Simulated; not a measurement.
# Atoms in SnPbTeSe

SnPbTeSe (space group P4/nmm, No. 129), with a = 4.384 Å and c = 12.378 Å. Cell and atoms were relaxed with PBEsol.

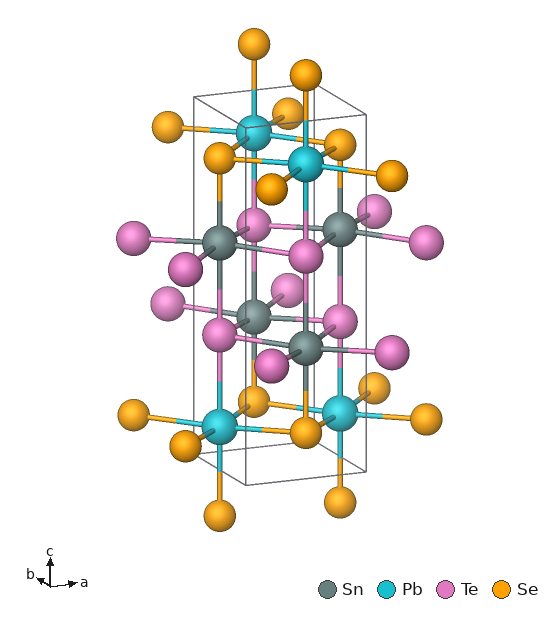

Thin lines mark the conventional cell. Atoms beyond the cell are drawn where they complete the neighbours of those inside.

Around each Sn lie five Te and one Se, at the corners of a distorted octahedron, one at 2.93 Å and five at 3.10–3.19 Å. Around each Pb lie five Se and one Te, at the corners of an octahedron, 3.08–3.18 Å away. Each Te is bound to one Pb and five Sn. Each Se is bound to five Pb and one Sn. Taken together, the bonds run through the whole crystal in three dimensions.

With 2 formula units in a cell of 237.9 Å³ the density is 7.43 g/cm³. The structure was constructed for the calculation and doesn't come from an experiment.

Cost of the run (cell relaxation, PBEsol, SnTePbSe, 8 atoms, k-mesh 8×8×4, cutoff 420 eV): 40 s of wall time on 8 threads of Intel Xeon 6975P-C (Granite Rapids), shared host.
